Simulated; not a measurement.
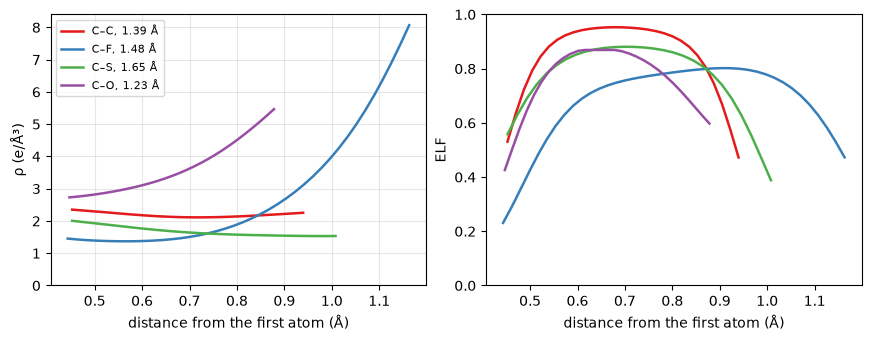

C₂FOS (SMILES [O-]C(F)=C=S) (charge −1). Total electron density and electron localisation function along straight lines between neighbouring atoms. The curves leave out the atomic cores.

Geometry: BLYP-D3(BJ)/def2-SVPD.

The calculation used isolated molecule in a Gaussian basis; Kohn-Sham density functional theory, functional PBE0.

Input file:

```
crystal:
  periodic: [false, false, false]
  atoms:
    - symbol: C
      position_ang: [0.221518, 0.227778, -0.425719]
    - symbol: C
      position_ang: [-0.260339, 0.012361, 0.862314]
    - symbol: F
      position_ang: [-0.894220, 0.607805, -1.315655]
    - symbol: O
      position_ang: [1.358026, 0.342418, -0.888251]
    - symbol: S
      position_ang: [-0.697346, -1.245424, 1.829061]
basis:
  gaussian: {orbitals: def2-TZVPD}
output: {forces: true, orbitals: {seedname: orbitals}}
total_charge: -1
hamiltonian: {xc: pbe0}
```

Launched as:

```sh
dft run input.yaml --threads 2 --pin off --max-ram 4350MiB --events-out events.jsonl --progress --plain --runs-dir runs
```

Question: Compare the contacts.

Answer: C–C (1.39 Å): the density is about 2.1 e/Å³ at the midpoint; the ELF peaks at about 0.95 between the atoms: a covalent bond.
C–F (1.48 Å): ρ at the midpoint is about 1.6 e/Å³, with its minimum of 1.4 e/Å³ about 0.6 Å from C; the ELF peaks at about 0.80 between the atoms; a polar covalent bond.
C–S (1.65 Å): the density is about 1.6 e/Å³ at the midpoint; the ELF peaks at about 0.90 between the atoms: a covalent bond.
C–O (1.23 Å): ρ at the midpoint is about 3.2 e/Å³; the ELF peaks at about 0.85 between the atoms; a polar covalent bond.

The run behind this (5 atoms in its input) took 6.3 s (wall time) on 2 threads of Intel Xeon at 2.7 GHz. The host was shared, and the program was a development build.
